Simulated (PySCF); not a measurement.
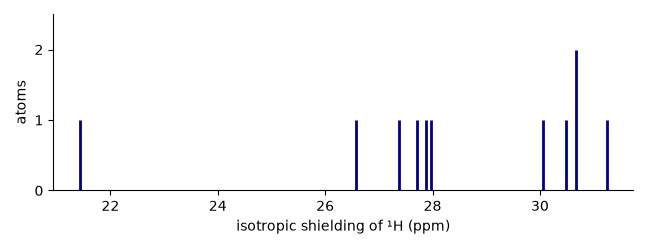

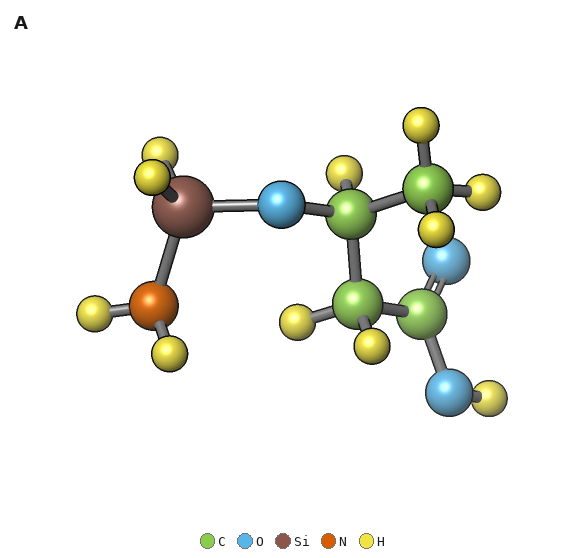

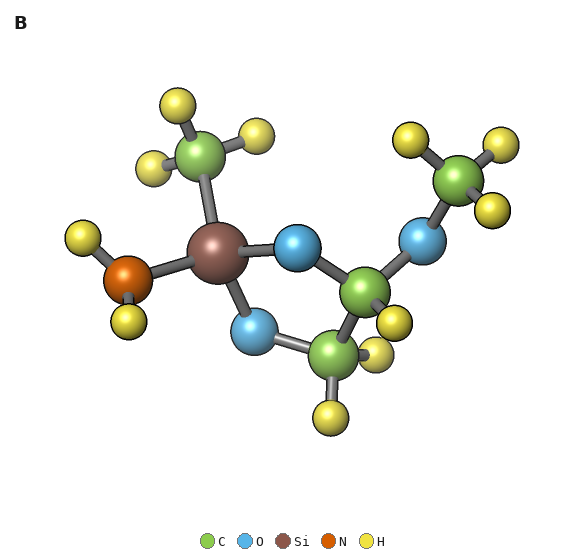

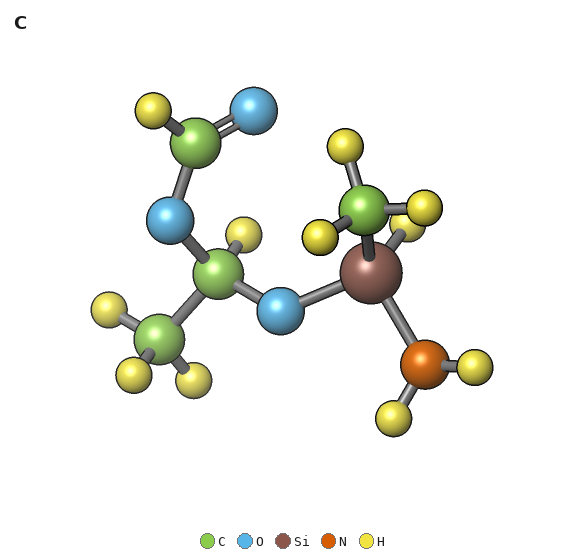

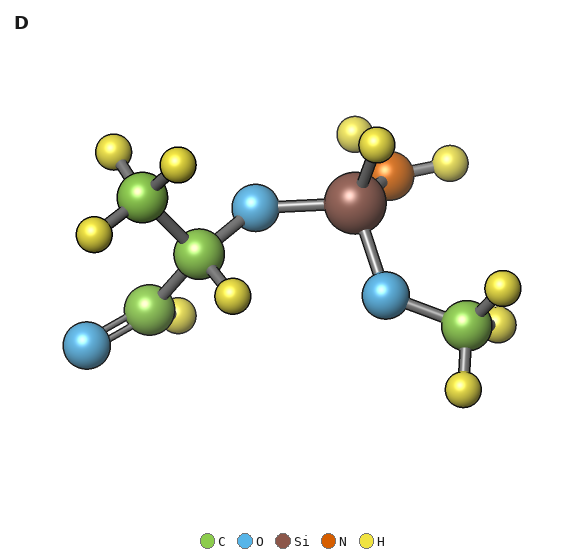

The sticks are computed shieldings of one of the molecules, for one fixed geometry (GFN2-xTB) with near-equal lines merged to their mean. Low shielding means a high chemical shift. Method: GIAO PBE0/pcSseg-1 NMR shielding, non-relativistic, gas phase (PySCF 2.14.0).

**Match the spectrum to a structure.**

D, `CO[Si@@H](N)O[C@@H](C)C=O`. Its 11 H atoms give lines at 21.43, 26.58, 27.37, 27.71, 27.88, 27.96, 30.06, 30.49, 30.68 (2 atoms), 31.24 ppm.

The geometry is semi-empirical. Around Si such bond lengths and angles can be off by a tenth of an ångström or more and by several degrees, and values that hang on the shape move with them.

Run times: 4 timed runs behind this (PBE0/pcSseg-1 NMR shielding; inputs of 20 atoms) took 46 to 48 s of wall time each, on one thread of Arm Neoverse V1. The hosts were shared, so the times are rough.
